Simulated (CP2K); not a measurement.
# 2-cyanopyrrole: bond lengths and angles

2-cyanopyrrole (C₅H₄N₂), its geometry optimised with PBE in CP2K. Hydrogen atoms carry no label.

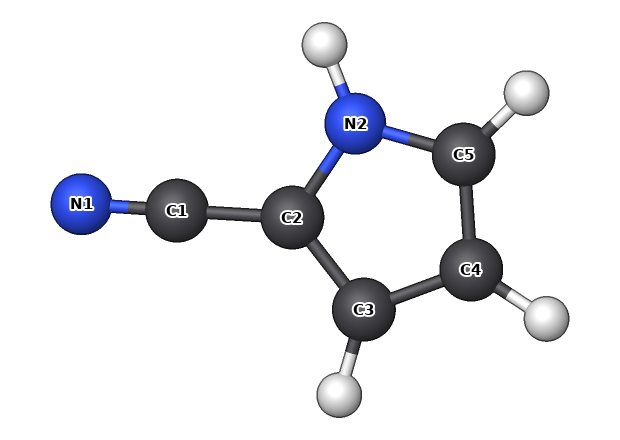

All atoms other than hydrogen lie in one plane, to within 0.01 Å. Among the bonds without hydrogen the shortest is an N–C bond with 1.169 Å, the longest a C–C bond with 1.414 Å.

| bond | length (Å) |
| --- | --- |
| N1–C1 | 1.169 |
| C1–C2 | 1.409 |
| C2–C3 | 1.396 |
| C2–N2 | 1.388 |
| C3–C4 | 1.414 |
| C4–C5 | 1.389 |
| C5–N2 | 1.370 |

| angle | degrees |
| --- | --- |
| N1–C1–C2 | 179.6 |
| C1–C2–C3 | 130.8 |
| C1–C2–N2 | 121.8 |
| C3–C2–N2 | 107.4 |
| C2–C3–C4 | 107.3 |
| C3–C4–C5 | 107.7 |
| C4–C5–N2 | 108.0 |
| C2–N2–C5 | 109.5 |

Run time: 4.3 min on 2 threads of Arm Neoverse V1, shared host (CP2K, relaxation, PBE, C5H4N2, 11 atoms, basis TZV2P-MOLOPT).
